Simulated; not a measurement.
# Zn: a trial structure relaxed, part 3 of 3

Where does Zn go from the start given, Se type (P3_221, No. 154)?

DFT PBE, scalar-relativistic, plane waves, PAW.

### 5 Full relaxation

Input file input.yaml:

```yaml
crystal:
  lattice:
    - [2.1096541869, 1.2180094127, 1.0223787373]
    - [-2.1096541869, 1.2180094127, 1.0223787373]
    - [0.0, -2.4360188254, 1.0223787373]
  atoms:
    - { symbol: Zn, position: [0.0, 0.0, 0.0] }
basis:
  ecutwfc: 420
kpoints:
  mp_grid: { grid: [24, 24, 24] }
hamiltonian:
  xc: pbe
scf:
  occupations: { method: gaussian, width: 0.1 }
output:
  forces: true
  stress: true
  eigenvalues: true
relax:
  adjacent_minimum: "off"
  f_tol: 0.01
  max_steps: 80
  cell: { stress_tol: 0.05 }
```

Log:

```text
Warning: RAYON_NUM_THREADS=1 ignored (pool sized by the plan → 1); use --threads N
Engine: dft, x86_64-unknown-linux-gnu
Pseudopotentials: kind: paw
Pseudopotential: Zn, paw, valence charge 12, recommended cutoff 420 eV (normal), Zn.paw
Functional definition: PBE
  parameter kappa = 0.804
  parameter beta = 0.06672455060314922
  exchange = pbe_x(kappa = kappa, mu = beta*pi^2/3)
  correlation = pbe_c(beta = beta)
Crystal: 1 atoms, lattice volume = 15.762 Å³
Basis set: ecut = 420 eV, 315 PW (Γ), exchange–correlation on 36×36×36 points (8 copies of the dense FFT grid, shifted against one another)
Bands: 10, of which v1, the nominal top of the filled ones, is band 6 counted from 1 (5 counted from 0)
Symmetry: 12 space group operations
Space group: R-3m (ITA 166), of the structure as read, at distance tolerance 2.5e-5 Å
k-points: 1313 of 13824
Non-local potential: Zn, projectors of the file, l = 0: 2, l = 1: 2, l = 2: 3, l = 3: 1
PAW form: soft (Blöchl's): semilocal exchange-correlation on the pseudo side does not see the compensation charge
PAW one-centre angular grid: Zn, 590 points (default); XC on 64 Gauss nodes
Initial density: superposition of atomic densities (neutral atoms: chi_scale 0, normalization atom), corrected by the library's trained network
Initial wavefunctions: pseudopotential atomic-orbital guess
Functional: x = pbe(κ = 0.804, μ = 0.2195149727645171), c = pbe(β = 0.06672455060314922)
SCF iter   1: F=—  HF=-3318.940660 eV  |F-HF|=—  |Δ(HF+E_count)|=         —  Δρ=2.70e-3  dr2=6.33e-4  ethr=1.77e-3  ⟨swp⟩=5.0  Hψ=84974  notcnv=0
preconditioner: auto → none  [metal: Δε(μ)=0.005 eV  Ē_g=17.024 eV  σ=0.100 eV  W_gap=0.03  n_scr=0 (ndim 8)  ℏωp=32.4 eV  f_vac=0.000  D(μ)=0.27/eV (n_scr^D=0)]
SCF iter   2: F=—  HF=-3318.940573 eV  |F-HF|=—  |Δ(HF+E_count)|=   8.73e-5  Δρ=2.55e-3  dr2=5.71e-4  ethr=5.28e-6  ⟨swp⟩=2.0  Hψ=31345  notcnv=0
SCF iter   3: F=—  HF=-3318.940296 eV  |F-HF|=—  |Δ(HF+E_count)|=   2.77e-4  Δρ=5.53e-4  dr2=2.76e-5  ethr=4.76e-6  ⟨swp⟩=2.0  Hψ=19410  notcnv=0
SCF iter   4: F=—  HF=-3318.940292 eV  |F-HF|=—  |Δ(HF+E_count)|=   3.69e-6  Δρ=6.83e-5  dr2=2.72e-7  ethr=2.30e-7  ⟨swp⟩=2.0  Hψ=20410  notcnv=0
iter 5 did not close the SCF: its close was put off for the readings that it lacked (scf_convergence_deferred on its scf_iter line)
SCF iter   5: F=-3318.940293 eV  HF=-3318.940293 eV  |F-HF|=3.66e-9  |Δ(HF+E_count)|=   5.38e-7  Δρ=6.85e-6  dr2=3.20e-9  ethr=2.26e-9  ⟨swp⟩=2.0  Hψ=20908  notcnv=0
SCF iter   6: F=-3318.940293 eV  HF=-3318.940293 eV  |F-HF|=2.68e-9  |Δ(HF+E_count)|=   5.52e-9  Δρ=4.90e-6  dr2=2.21e-9  ethr=2.66e-11  ⟨swp⟩=1.8  Hψ=43921  notcnv=0
SCF 1 converged in 6 iterations: F = -3318.940293 eV  dr2 = 2.21e-9
relax step   1: F+E_penalty+E_count = -3318.94029251 eV  Δ(F+E_penalty+E_count) = +0.000e0 eV  max|allowed force component| = 0.000e0 eV/Å  Δτ_max = 0.0000 Å  P = -0.035 GPa  Ω = 15.762 Å³  (6 SCF iters, dr2 threshold 1.00e-7 eV, accepted)
Crystal: 1 atoms, lattice volume = 15.602 Å³
Basis set: ecut = 420 eV, 309 PW (Γ), exchange–correlation on 36×36×36 points (8 copies of the dense FFT grid, shifted against one another)
Initial density: handed on by an earlier stage of this run
Initial wavefunctions: those handed on with the density
iter 1 solved again at ethr=5.56e-7 eV; its pass at ethr=3.10e-3 eV (dr2=6.67e-5 eV) is discarded
SCF iter   1: F=—  HF=-3318.944741 eV  |F-HF|=—  |Δ(HF+E_count)|=         —  Δρ=6.79e-4  dr2=6.95e-5  ethr=5.56e-7  ⟨swp⟩=3.0  Hψ=141679  notcnv=0
preconditioner: auto → none  [metal: Δε(μ)=0.005 eV  Ē_g=17.071 eV  σ=0.100 eV  W_gap=0.03  n_scr=0 (ndim 8)  ℏωp=32.6 eV  f_vac=0.000  D(μ)=0.26/eV (n_scr^D=0)]
SCF iter   2: F=—  HF=-3318.944737 eV  |F-HF|=—  |Δ(HF+E_count)|=   4.91e-6  Δρ=5.30e-4  dr2=1.57e-5  ethr=5.56e-7  ⟨swp⟩=2.0  Hψ=19950  notcnv=0
SCF iter   3: F=—  HF=-3318.944733 eV  |F-HF|=—  |Δ(HF+E_count)|=   3.38e-6  Δρ=1.84e-4  dr2=3.91e-6  ethr=1.31e-7  ⟨swp⟩=2.0  Hψ=20291  notcnv=0
SCF iter   4: F=—  HF=-3318.944734 eV  |F-HF|=—  |Δ(HF+E_count)|=   8.20e-7  Δρ=6.50e-5  dr2=3.37e-7  ethr=3.26e-8  ⟨swp⟩=2.0  Hψ=20204  notcnv=0
SCF iter   5: F=-3318.944734 eV  HF=-3318.944734 eV  |F-HF|=4.52e-9  |Δ(HF+E_count)|=   1.64e-7  Δρ=1.15e-5  dr2=9.91e-9  ethr=8.33e-10  ⟨swp⟩=5.9  Hψ=72725  notcnv=0
SCF 2 converged in 5 iterations: F = -3318.944734 eV  dr2 = 9.91e-9
relax step   2: F+E_penalty+E_count = -3318.94473417 eV  Δ(F+E_penalty+E_count) = -4.442e-3 eV  max|allowed force component| = 0.000e0 eV/Å  Δτ_max = 0.0000 Å  P = +0.033 GPa  Ω = 15.602 Å³  energy of the carried Pulay correction = +8.959e-5 eV  (5 SCF iters, dr2 threshold 1.00e-7 eV, accepted)
Crystal: 1 atoms, lattice volume = 15.498 Å³
Basis set: ecut = 420 eV, 297 PW (Γ), exchange–correlation on 36×36×36 points (8 copies of the dense FFT grid, shifted against one another)
iter 1 solved again at ethr=2.89e-7 eV; its pass at ethr=3.10e-3 eV (dr2=3.47e-5 eV) is discarded
SCF iter   1: F=—  HF=-3318.946158 eV  |F-HF|=—  |Δ(HF+E_count)|=         —  Δρ=4.62e-4  dr2=2.90e-5  ethr=2.89e-7  ⟨swp⟩=3.1  Hψ=150036  notcnv=0
preconditioner: auto → none  [metal: Δε(μ)=0.007 eV  Ē_g=17.118 eV  σ=0.100 eV  W_gap=0.04  n_scr=0 (ndim 8)  ℏωp=32.7 eV  f_vac=0.000  D(μ)=0.29/eV (n_scr^D=0)]
SCF iter   2: F=—  HF=-3318.946158 eV  |F-HF|=—  |Δ(HF+E_count)|=   2.36e-7  Δρ=3.34e-4  dr2=7.20e-6  ethr=2.42e-7  ⟨swp⟩=2.6  Hψ=21979  notcnv=0
SCF iter   3: F=—  HF=-3318.946159 eV  |F-HF|=—  |Δ(HF+E_count)|=   1.10e-6  Δρ=1.18e-4  dr2=1.88e-6  ethr=6.00e-8  ⟨swp⟩=2.0  Hψ=20382  notcnv=0
SCF iter   4: F=-3318.946159 eV  HF=-3318.946159 eV  |F-HF|=1.28e-8  |Δ(HF+E_count)|=   1.32e-8  Δρ=2.66e-5  dr2=5.38e-8  ethr=8.33e-10  ⟨swp⟩=5.1  Hψ=86200  notcnv=0
SCF 3 converged in 4 iterations: F = -3318.946159 eV  dr2 = 5.38e-8
relax step   3: F+E_penalty+E_count = -3318.94615882 eV  Δ(F+E_penalty+E_count) = -1.425e-3 eV  max|allowed force component| = 0.000e0 eV/Å  Δτ_max = 0.0000 Å  P = +0.105 GPa  Ω = 15.498 Å³  energy of the carried Pulay correction = +1.481e-4 eV  (4 SCF iters, dr2 threshold 1.00e-7 eV, accepted)
Crystal: 1 atoms, lattice volume = 15.550 Å³
iter 1 solved again at ethr=2.10e-7 eV; its pass at ethr=3.10e-3 eV (dr2=2.52e-5 eV) is discarded
SCF iter   1: F=—  HF=-3318.946134 eV  |F-HF|=—  |Δ(HF+E_count)|=         —  Δρ=3.88e-4  dr2=1.55e-5  ethr=2.10e-7  ⟨swp⟩=3.4  Hψ=133240  notcnv=0
preconditioner: auto → none  [metal: Δε(μ)=0.010 eV  Ē_g=17.097 eV  σ=0.100 eV  W_gap=0.05  n_scr=0 (ndim 8)  ℏωp=32.6 eV  f_vac=0.000  D(μ)=0.29/eV (n_scr^D=0)]
SCF iter   2: F=—  HF=-3318.946129 eV  |F-HF|=—  |Δ(HF+E_count)|=   5.31e-6  Δρ=1.49e-4  dr2=1.48e-6  ethr=1.29e-7  ⟨swp⟩=2.0  Hψ=20487  notcnv=0
SCF iter   3: F=—  HF=-3318.946127 eV  |F-HF|=—  |Δ(HF+E_count)|=   1.62e-6  Δρ=5.07e-5  dr2=3.24e-7  ethr=1.23e-8  ⟨swp⟩=2.1  Hψ=21528  notcnv=0
SCF iter   4: F=-3318.946127 eV  HF=-3318.946127 eV  |F-HF|=2.69e-9  |Δ(HF+E_count)|=   1.20e-7  Δρ=8.00e-6  dr2=7.89e-9  ethr=4.32e-10  ⟨swp⟩=4.0  Hψ=55317  notcnv=0
SCF 4 converged in 4 iterations: F = -3318.946127 eV  dr2 = 7.89e-9
relax step   4: F+E_penalty+E_count = -3318.94612710 eV  Δ(F+E_penalty+E_count) = +3.172e-5 eV  max|allowed force component| = 0.000e0 eV/Å  Δτ_max = 0.0000 Å  P = -0.132 GPa  Ω = 15.550 Å³  energy of the carried Pulay correction = +1.175e-4 eV  (4 SCF iters, dr2 threshold 5.18e-8 eV, rejected (line search))
Crystal: 1 atoms, lattice volume = 15.517 Å³
iter 1 solved again at ethr=6.61e-8 eV; its pass at ethr=3.10e-3 eV (dr2=7.93e-6 eV) is discarded
SCF iter   1: F=—  HF=-3318.946163 eV  |F-HF|=—  |Δ(HF+E_count)|=         —  Δρ=2.12e-4  dr2=4.72e-6  ethr=6.61e-8  ⟨swp⟩=3.2  Hψ=132546  notcnv=0
preconditioner: auto → none  [metal: Δε(μ)=0.010 eV  Ē_g=17.108 eV  σ=0.100 eV  W_gap=0.06  n_scr=0 (ndim 8)  ℏωp=32.7 eV  f_vac=0.000  D(μ)=0.29/eV (n_scr^D=0)]
SCF iter   2: F=—  HF=-3318.946161 eV  |F-HF|=—  |Δ(HF+E_count)|=   2.36e-6  Δρ=8.83e-5  dr2=5.10e-7  ethr=3.94e-8  ⟨swp⟩=2.0  Hψ=20590  notcnv=0
SCF iter   3: F=—  HF=-3318.946160 eV  |F-HF|=—  |Δ(HF+E_count)|=   1.12e-6  Δρ=2.42e-5  dr2=8.38e-8  ethr=4.25e-9  ⟨swp⟩=2.1  Hψ=21202  notcnv=0
SCF iter   4: F=—  HF=-3318.946159 eV  |F-HF|=—  |Δ(HF+E_count)|=   3.58e-8  Δρ=3.45e-6  dr2=1.69e-9  ethr=6.99e-10  ⟨swp⟩=1.7  Hψ=17354  notcnv=0
SCF iter   5: F=—  HF=-3318.946159 eV  |F-HF|=—  |Δ(HF+E_count)|=  1.09e-11  Δρ=1.66e-6  dr2=2.26e-10  ethr=1.41e-11  ⟨swp⟩=2.0  Hψ=20986  notcnv=0
SCF iter   6: F=-3318.946159 eV  HF=-3318.946159 eV  |F-HF|=9.09e-13  |Δ(HF+E_count)|=  4.27e-11  Δρ=1.29e-7  dr2=1.19e-12  ethr=1.00e-12  ⟨swp⟩=5.7  Hψ=71632  notcnv=0
SCF 5 converged in 6 iterations: F = -3318.946159 eV  dr2 = 1.19e-12
relax step   5: F+E_penalty+E_count = -3318.94615950 eV  Δ(F+E_penalty+E_count) = -6.757e-7 eV  max|allowed force component| = 0.000e0 eV/Å  Δτ_max = 0.0000 Å  P = +0.010 GPa  Ω = 15.517 Å³  energy of the carried Pulay correction = +1.368e-4 eV  (6 SCF iters, accepted)
Initial wavefunctions: pseudopotential atomic-orbital guess (no wavefunctions were taken with the density)
iter 1 solved again at ethr=1.16e-6 eV; its pass at ethr=3.10e-3 eV (dr2=1.40e-4 eV) is discarded
SCF iter   1: F=—  HF=-3318.945945 eV  |F-HF|=—  |Δ(HF+E_count)|=         —  Δρ=3.96e-4  dr2=6.60e-7  ethr=1.16e-6  ⟨swp⟩=2.1  Hψ=116050  notcnv=0
preconditioner: auto → none  [metal: Δε(μ)=0.010 eV  Ē_g=17.111 eV  σ=0.100 eV  W_gap=0.06  n_scr=0 (ndim 8)  ℏωp=32.7 eV  f_vac=0.000  D(μ)=0.29/eV (n_scr^D=0)]
SCF iter   2: F=—  HF=-3318.946006 eV  |F-HF|=—  |Δ(HF+E_count)|=   6.17e-5  Δρ=2.03e-4  dr2=3.31e-7  ethr=5.50e-9  ⟨swp⟩=2.0  Hψ=20341  notcnv=0
SCF iter   3: F=—  HF=-3318.946027 eV  |F-HF|=—  |Δ(HF+E_count)|=   2.03e-5  Δρ=6.17e-5  dr2=1.41e-7  ethr=2.75e-9  ⟨swp⟩=2.0  Hψ=20915  notcnv=0
SCF iter   4: F=—  HF=-3318.946028 eV  |F-HF|=—  |Δ(HF+E_count)|=   1.17e-6  Δρ=8.70e-6  dr2=4.98e-10  ethr=1.18e-9  ⟨swp⟩=2.0  Hψ=20110  notcnv=0
SCF iter   5: F=-3318.946028 eV  HF=-3318.946028 eV  |F-HF|=4.09e-12  |Δ(HF+E_count)|=   4.07e-8  Δρ=2.46e-7  dr2=3.21e-12  ethr=1.00e-12  ⟨swp⟩=4.5  Hψ=62524  notcnv=0
SCF 6 converged in 5 iterations: F = -3318.946028 eV  dr2 = 3.21e-12
relax step   6: F+E_penalty+E_count = -3318.94602800 eV  Δ(F+E_penalty+E_count) = +1.315e-4 eV  max|allowed force component| = 0.000e0 eV/Å  Δτ_max = 0.0000 Å  P = +0.007 GPa  Ω = 15.517 Å³  stress off target by 1.49e-2 GPa  SCF on the basis re-selected at this cell (its energy is not comparable with the rows above)  (5 SCF iters)
basis re-selected at this cell: Δ(F+E_penalty+E_count) = +1.315e-4 eV, ΔP = -0.002 GPa vs the last step (what re-selecting the basis moved, of the pressure what is left beyond the Pulay correction that the steps carried, after the strain that the cell walked since its last selection, with what the two solves' SCF thresholds leave and, on support functions, any second-order correction that the steps lacked; it is no measure of the basis error at this ecutwfc). This SCF's stress stands 1.49e-2 GPa from its target on what of the cell is left free (relax.cell.stress_tol is 5.00e-2 GPa) and its largest allowed force component is 0.00e0 eV/Å (relax.f_tol is 1.00e-2 eV/Å): within both
SCF converged after 5 iterations
Free energy (F): -3318.946028 eV
Harris-Foulkes:  -3318.946028 eV  (|F-HF|=4.09e-12)
Internal energy: -3318.944586 eV  (E = F + TS)
E sigma→0 (E₀):  -3318.945307 eV
Entropy (-TS):   -0.001442 eV (-1.442 meV/atom)
Fermi energy:    10.833023 eV
--- Per-component energies (eV) ---
  E_band       = 46.105930
  E_kinetic    = 130.830564
  E_local      = -1547.500498  (includes V_loc(G=0)·N_el)
  E_nonlocal   = 610.839042
  E_hartree    = 648.221877
  E_xc         = -137.556992
  E_vxc        = -52.389977  (∫ρ·V_xc dr)
  E_paw        = -1825.015356  (= ΣΔE_a)
  E_vpaw       = -392.116555  (= ΣTr[D̂ρ^β])
  E_aug_tail   = -0.000374  (compensation charges beyond the density's cutoff)
  E_ewald      = -1198.762850
  E_smearing   = -0.001442  (= −TS)
  E_closure    = -0.000000  (closes the sum)
  Σ components = -3318.946028   (vs F -3318.946028, Δ=0.00e0)
--- Forces (eV/Å), atoms counted from 1 ---
  atom   1  Zn    -0.00000000     0.00000000    -0.00000000
  max |Σ_I F_I| component: 4.11e-33 eV/Å
--- Stress (GPa, compression-positive) ---
        0.014944       0.000000       0.000000
       -0.000000       0.014944      -0.000000
        0.000000      -0.000000      -0.007484
  P = ⅓ Tr σ = 0.0075 GPa (0.075 kbar)
--- Band table (eV; the first three rows and the last of 1313) ---
  k-point 0: bands = ["0.5239", "2.9423", "2.9423", "3.3128", "3.6169", "3.6169", "27.6353", "28.5013", "28.5013", "30.9389"]
  k-point 1: bands = ["0.5744", "2.9390", "2.9479", "3.3176", "3.6141", "3.6168", "26.9650", "27.8563", "28.2299", "31.2705"]
  k-point 2: bands = ["0.7246", "2.9293", "2.9642", "3.3330", "3.6069", "3.6167", "25.1820", "27.3084", "27.6620", "31.4347"]
  k-point 1312: bands = ["2.5424", "2.5424", "3.6458", "3.9293", "3.9293", "14.7656", "14.7656", "15.6792", "18.3651", "19.4131"]
--- Relaxed structure (5 steps of the walk, 4 accepted, 1 SCFs on fresh bases) ---
  F+E_penalty+E_count = -3318.94602800 eV   max|allowed force component| = 0.000e0 eV/Å   (the final SCF, on the basis selected at the relaxed cell)
  cell:  # Å, volume = 15.5171 Å³
    - [2.138138148035327, 1.2344546353328043, 0.9798248854629337]
    - [-2.138138148035327, 1.2344546353328043, 0.9798248854629337]
    - [-3.685675905785612e-18, -2.4689092706656086, 0.9798248854629337]
  atoms:
    - { symbol: Zn, position: [0.0, 0.0, 0.0] }
```

Wall time 65 s (1 thread of an x86-64 CPU, shared host); peak memory 0.68 GiB.

Relaxation path:

| step | energy from step 1 (eV/cell) | largest force component (eV/Å) | pressure (GPa) | volume (Å³) |
| --- | --- | --- | --- | --- |
| 1 | 0.0000 | 0.0000 | -0.04 | 15.76 |
| 2 | -0.0044 | 0.0000 | 0.03 | 15.60 |
| 3 | -0.0059 | 0.0000 | 0.10 | 15.50 |
| 4 | -0.0058 | 0.0000 | -0.13 | 15.55 |
| 5 | -0.0059 | 0.0000 | 0.01 | 15.52 |
| 6 | -0.0057 | 0.0000 | 0.01 | 15.52 |

Step 1 is the start. Step 6 repeats the geometry before it on a plane-wave basis chosen anew for that cell, so its energy need not be comparable with the rows above.

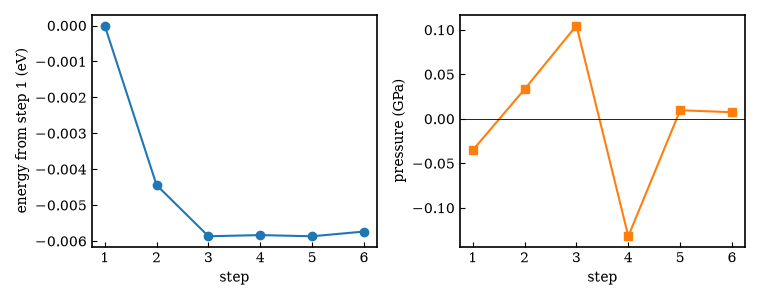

Energy and pressure along the relaxation.

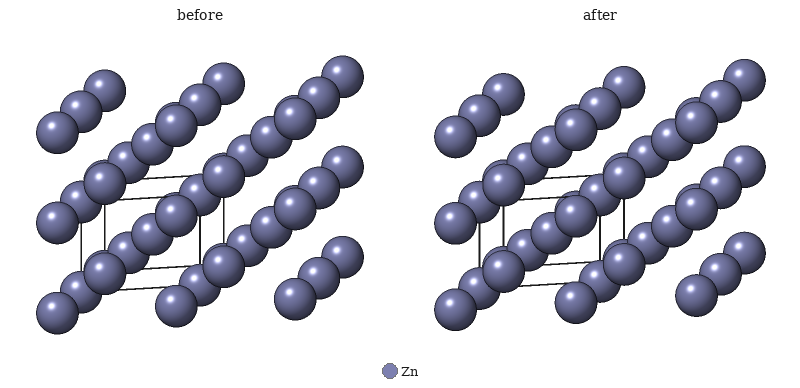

Before and after, at one scale.

Lengths and angles in the start's conventional setting:

|  | before | after | change |
| --- | --- | --- | --- |
| a (Å) | 4.219 | 4.276 | +1.4 % |
| b (Å) | 4.219 | 4.276 | +1.4 % |
| c (Å) | 3.067 | 2.939 | -4.2 % |
| volume (Å³/atom) | 15.76 | 15.52 | -1.6 % |
| shortest distance (Å) | 2.642 | 2.656 | +0.5 % |
| space group (0.01 Å) | R-3m | R-3m | same |

Forces and stress were held to the start's 12 operations: a distortion of lower symmetry was not tested.

### 6 Results

This closing draws on all 3 parts. Changes of volume or cell count from the first structure of part 1.

| quantity | value |
| --- | --- |
| cell (conventional) | a = 4.276 Å, b = 4.276 Å, c = 2.939 Å, α = 90.00°, β = 90.00°, γ = 120.00° |
| space group | R-3m (No. 166) |
| volume | 15.52 Å³/atom |
| gap on the mesh | none (metal) |

**Reading.** The structure ended in another space group than at the start: P3_221 to R-3m.
